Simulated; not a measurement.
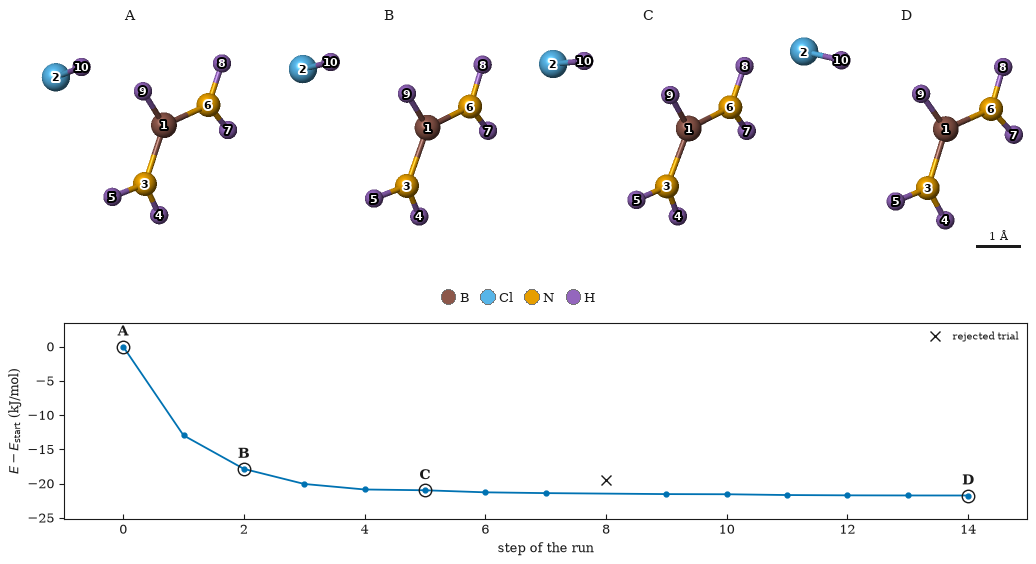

Frames of a relaxation of BN$_{2}$H$_{6}$Cl, marked on the history of the run. A ball-and-stick model, seen at a tilt.

The run was meant to prepare an end point of a later path (reaction) calculation, from a guessed geometry; whether the relaxed structure still is that end point isn't judged here.

The calculation used an electronic-structure code, RHF/def2-SVP. (no spin polarisation; force threshold 0.03 eV/Å; at most 50 steps)

Describe the path.

Answer. The energy falls by 21.7 kJ/mol in 13 accepted moves (14 points after the start). The largest force component goes from 1.2 to 0.014 eV/Å. The line search rejected the trial step at point 8 of the run, counted from 0. The forces were under the threshold at step 9 (counted from 0), but the run went on from there. Cl2 moves most after the best rigid fit: 0.88 Å. Largest moves by element: Cl 0.88 Å, H 0.48 Å, N 0.17 Å, B 0.14 Å. Near-neighbour distances that change, for instance: Cl2–H10 1.320 → 1.272 Å, B1–H9 1.199 → 1.210 Å. From step 0 to 2: Cl2 moves most (0.35 Å), energy −17.9 kJ/mol. From step 2 to 5: Cl2 moves most (0.24 Å), energy −3.12 kJ/mol. From step 5 to 14: Cl2 moves most (0.36 Å), energy −0.77 kJ/mol.

```
step  E − E(0), kJ/mol  largest force component, eV/Å      note
   0              0.00                         1.2263          
   1            -12.97                         0.6833          
   2            -17.86                         0.6099          
   3            -20.06                         0.3924          
   4            -20.87                         0.2011          
   5            -20.98                         0.1350          
   6            -21.29                         0.0738          
   7            -21.40                         0.0735          
   8            -19.51                         1.0227  rejected
   9            -21.54                         0.0147          
  10            -21.57                         0.1756          
  11            -21.68                         0.0617          
  12            -21.73                         0.0034          
  13            -21.74                         0.0254          
  14            -21.75                         0.0139
```

Limits of the set-up: Hartree-Fock leaves out electron correlation.

The run behind this (10 atoms in its input) took 27 s (wall time) on one thread of Arm Neoverse V1, with a peak memory of 0.16 GiB. Command: `dft run input.yaml --threads 1 --pin off --max-ram 2048MiB --backend cpu --events-out ev --progress --plain --runs-dir out`. The host was shared, so the time is rough. The program was a development build.
